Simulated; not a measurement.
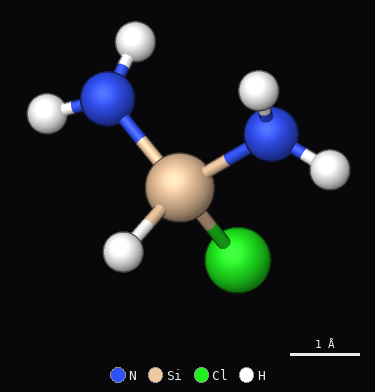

SiN₂H₅Cl, before the relaxation. Style: ball-and-stick. Shown at a tilt.

The start comes from GFN2-xTB.

Theory: RKS PBE0-D4/def2-TZVP.

The input:
```yaml
crystal:
  periodic: [false, false, false]
  atoms:
    - {symbol: N, position_ang: [-0.568240, 1.261290, -0.385370]}
    - {symbol: Si, position_ang: [0.382280, -0.168120, -0.372360]}
    - {symbol: N, position_ang: [0.099490, -0.861870, 1.173640]}
    - {symbol: Cl, position_ang: [-0.287120, -1.234080, -1.969270]}
    - {symbol: H, position_ang: [-0.747700, 1.730530, -1.257040]}
    - {symbol: H, position_ang: [-0.452040, 1.926480, 0.359810]}
    - {symbol: H, position_ang: [1.830940, -0.062280, -0.505860]}
    - {symbol: H, position_ang: [0.586270, -1.704420, 1.428820]}
    - {symbol: H, position_ang: [-0.843880, -0.887540, 1.527630]}
basis:
  gaussian: {orbitals: def2-TZVP}
hamiltonian: {xc: pbe0, dispersion: d4}
relax: {f_tol: 0.005, max_steps: 150}
```

Predict the outcome.

After 6 accepted moves (7 points after the start) the energy has fallen by 4.89 kJ/mol. Largest force component: 1.1 eV/Å at the start, 0.0029 eV/Å at the end. The line search rejected the trial step at point 3 of the run, counted from 0. The largest move after the best rigid fit is that of H8, 0.16 Å. By element the largest moves are H 0.16 Å, Cl 0.07 Å, N 0.07 Å, Si 0.04 Å. Near-neighbour distances that change, for instance: Si2–Cl4 2.033 → 2.073 Å, Si2–H7 1.459 → 1.481 Å, N1–Si2 1.717 → 1.699 Å. Bond angles that change, for instance: N1–Si2–N3 104.6° → 107.9°, Cl4–Si2–H7 107.0° → 104.4°, Si2–N1–H6 118.8° → 120.9°. The run took roughly 70 core-seconds on a shared host.

The structure at the end:

```xyz
9

N    -0.5099    1.2998   -0.3919
Si    0.3530   -0.1628   -0.3426
N     0.0595   -0.8898    1.1626
Cl   -0.3121   -1.1876   -2.0171
H    -0.7986    1.7044   -1.2659
H    -0.4139    1.9822    0.3416
H     1.8265   -0.1273   -0.4924
H     0.6789   -1.6034    1.5107
H    -0.8834   -1.0155    1.4950
```

After the run, drawn alike:

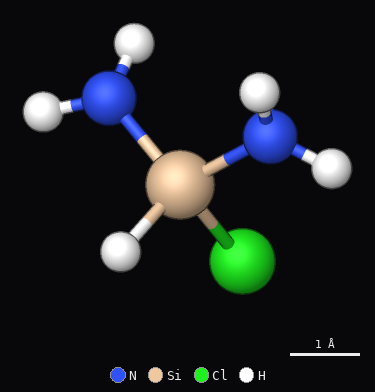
